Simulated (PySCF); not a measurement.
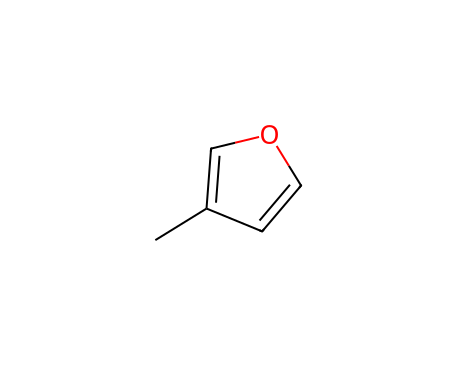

The picture comes from a calculation with PySCF.

Skeletal drawing of a molecule.

Give its SMILES.

Cc1ccoc1

Give the formula, hydrogens included.

C5H6O.

Timing: the PBE0-D3(BJ)/def2-SVP geometry optimisation behind this (12 atoms in its input) took 69 s of wall time on one thread (processor not recorded).
